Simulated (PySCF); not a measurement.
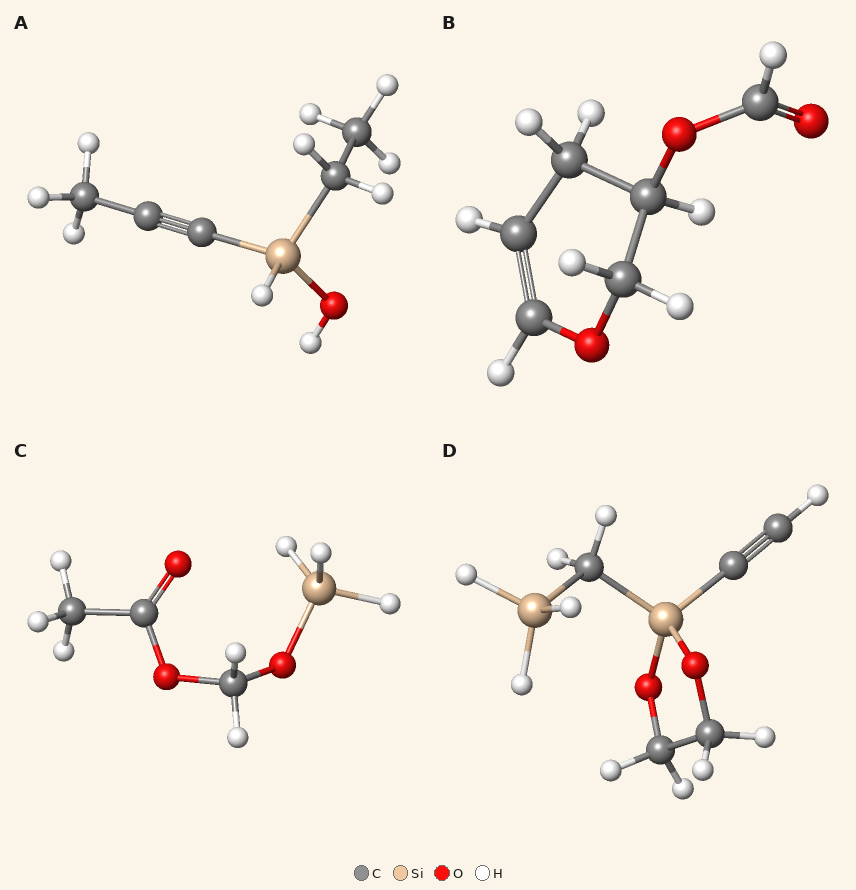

(Drawn from a calculation with PySCF.)

```xyz
15
charge 0, multiplicity 1
C     2.5039    0.2052    0.5518
C     1.1420    0.1528   -0.0677
O     0.5188    1.1066   -0.4639
O     0.6839   -1.1017   -0.1617
C    -0.5726   -1.2513   -0.8181
O    -1.6183   -0.8143   -0.0517
Si   -2.3180    0.7195   -0.0780
H     3.2512   -0.0731   -0.2073
H     2.7114    1.2231    0.9002
H     2.5821   -0.5171    1.3748
H    -0.6622   -2.3352   -0.9759
H    -0.5171   -0.7254   -1.7891
H    -1.7569    1.6122    0.9713
H    -3.7547    0.4683    0.2372
H    -2.2106    1.3137   -1.4416
```

Which panel shows the molecule in this file?

Answer. C. The file holds C3H8O3Si, `CC(=O)OCO[SiH3]`.

Time and hardware: 4 timed runs behind this (inputs of 15 to 19 atoms) took 21 s to 9.8 min of wall time each, on one thread of various AMD EPYC, Arm Neoverse and Intel Xeon processors. The hosts were shared with other jobs, which can slow a run.
